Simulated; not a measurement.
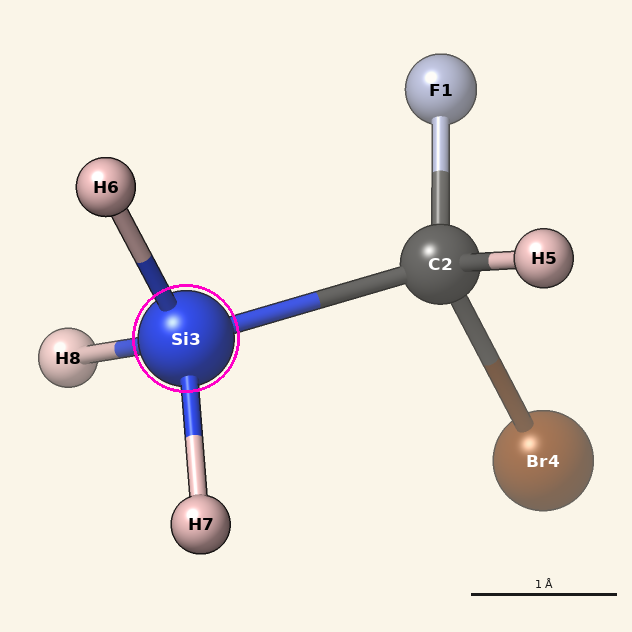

Orthographic view. Distant atoms are faded towards the background colour. The geometry was computed by an optimisation with PBE0-D4/def2-TZVP. No frequency run is at hand to confirm it as a minimum.

**Name the neighbours of the circled atom.**

The circled atom is Si3; it is bonded to C2, H6, H7, H8.

**Which two atoms are farthest apart in space?**

Br4 and H6, 4.42 Å.

**Of Si3 and H8, which is nearer the viewer?**

Si3; the bond to H8 points away from the viewer, so it looks shorter than its 1.48 Å.

**Which atom is farthest from the viewer?**

Br4, 1.4 Å behind the mean position.

Timing: the PBE0-D4/def2-TZVP relaxation behind this (8 atoms in its input) took 22 s of wall time on 4 threads of Arm Neoverse V1. The host was shared, and the program was a development build.
